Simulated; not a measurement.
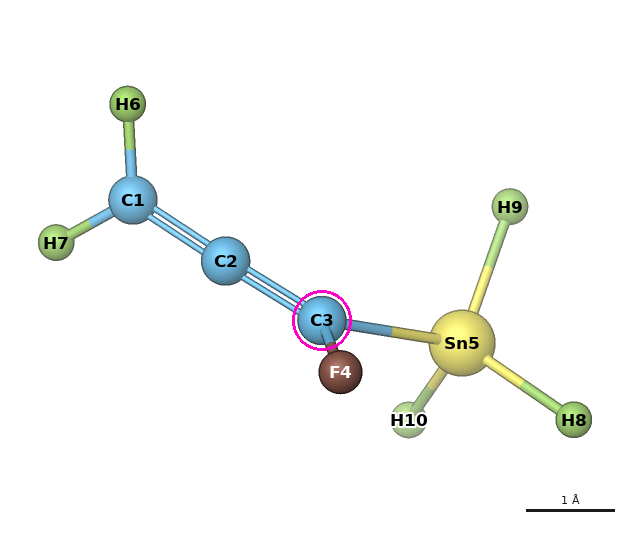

Orthographic view. Distant atoms are faded towards the background colour. The geometry was computed by an optimisation with PBE-D4/def2-SVP. No frequency run is at hand to confirm it as a minimum.

**Which atoms are bonded to the circled atom?**

The circled atom is C3; it is bonded to C2, F4, Sn5.

**Of C3 and Sn5, which is nearer the viewer?**

C3; the bond to Sn5 points away from the viewer, so it looks shorter than its 2.18 Å.

**Which atom is farthest from the viewer?**

H10, 2.0 Å behind the mean position.

**Which atom is nearest the viewer?**

F4, 2.0 Å in front of the mean position.

Timing: the run behind this (10 atoms in its input) needed 4.9 s on 4 threads of AMD EPYC 9R45. The host was shared, and the program was a development build.
